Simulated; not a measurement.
# Gate voltage at the highest density: 1T-NiSTe bilayer, AA

A layer charged from two gates alike needs a voltage that grows with the carrier density; the slope is e over the total capacitance.

**Method.** Plane waves with PAW datasets (the program's set soft_2), LDA; isolated slab, charged sheets 4 Å from the outer atoms behind model barriers, atoms held, Fermi-Dirac smearing of 0.05 eV. The voltage is that of the gates (their mean) against the layer's Fermi level, from the uncharged case, which has no gap over 0.05 eV.

```
  run  added electrons (10¹³ per cm²)  gate voltage (V)
run 1                            0.50              0.13
run 2                            2.00              0.52
run 3                            6.00                 ?
```

**Question.** What value belongs in the row marked “?”, and how far can the other rows tell?

Two rows fix a line: slope = (0.52 − 0.13) / (2.00 − 0.50) = 0.2600, intercept 0.0000. The capacitance is 1.602/0.2600 = 6.16 µF/cm², against 4.43 µF/cm² for plates 4 Å apart in vacuum on both sides; it is the larger, as where the added charge has its centre outside the outer atoms (not examined here). At 6.00 it gives 0.2600 × 6.00 + 0.0000 = 1.56 V, beyond the rows fitted. Rounding of the rows alone allows about ±0.032 V there; two rows can't show whether the line holds.

The run itself gives 1.56 V: a miss of 0.00 V, or 0.0 % of the value. The line holds within the rounding of the rows.

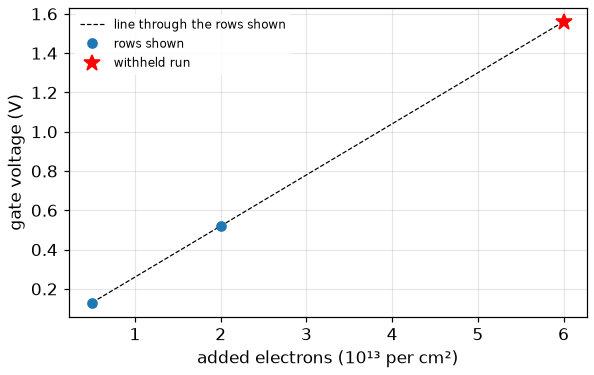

The fit and the withheld run.

Caveats: The gates are model sheets, not atoms, and low densities sample few k-points. Spin-orbit coupling is left out, which changes the bands of elements this heavy.

Measured cost of this study's runs, whether or not they are used above (LDA, NiTeS, 6 atoms, cutoff 420 eV), all on 4 threads of Arm Neoverse V2, shared host:

| run | charge | k-mesh | wall time |
| --- | --- | --- | --- |
| cell relaxation | 0 | 12×12×1 | 2.1 min |
| SCF, bands and DOS | 0 | 36×36×1 | 2.6 min |
| SCF and bands | -0.00541 | 36×36×1 | 2.8 min |
| SCF and bands | +0.00541 | 36×36×1 | 2.8 min |
| SCF and bands | -0.02164 | 36×36×1 | 2.9 min |
| SCF and bands | +0.02164 | 36×36×1 | 2.8 min |
| SCF, bands and DOS | -0.064922 | 36×36×1 | 2.9 min |
| SCF, bands and DOS | +0.064922 | 36×36×1 | 2.9 min |

[Logs are printed without paths, hosts, clocks, repeated set-up lines and the standing remarks that a program may print on its own settings, such as how far it seeks lower states.]
